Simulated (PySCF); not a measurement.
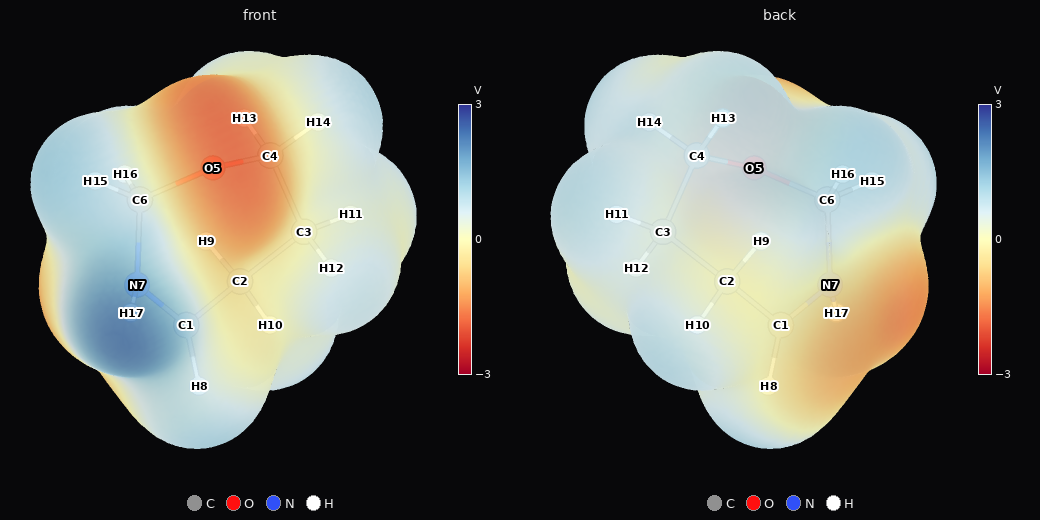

*C5H10NO (SMILES [CH]1CCCOCN1) (doublet). The electrostatic potential painted on the density surface at 0.004 e/bohr³, seen from the front and from behind; red is negative and blue positive.*

Geometry: GFN2-xTB.

All numbers below come from PySCF, UKS B3LYP, pcH-1 on C H N O, non-relativistic, mean-field spin-orbit, GIAO.

```xyz
17

C    -1.0756   -1.2320    0.1146
C     0.2929   -1.3073   -0.4529
C     1.3237   -0.4706    0.3413
C     1.1923    1.0311    0.0818
O    -0.0340    1.5983    0.4928
C    -1.1558    1.1932   -0.2593
N    -1.7741   -0.0268    0.1730
H    -1.4133   -1.9934    0.7950
H     0.3083   -0.9640   -1.4938
H     0.6096   -2.3511   -0.4460
H     2.3333   -0.7694    0.0517
H     1.1999   -0.6647    1.4085
H     1.3434    1.2288   -0.9916
H     1.9536    1.5748    0.6477
H    -1.8889    1.9994   -0.1563
H    -0.8776    1.0894   -1.3186
H    -2.3446    0.0761    1.0020
```

Describe the electrostatic potential map.

The most negative region (about −1.7 V) lies over O5, the most positive (about +2.2 V) over H17. O5 is a likely acceptor of a hydrogen bond.

Cost: the PySCF run behind this (17 atoms in its input) took 64 s of wall time on one thread of Arm Neoverse V2, with a peak memory of 0.97 GiB. The host was shared, so the time is rough.
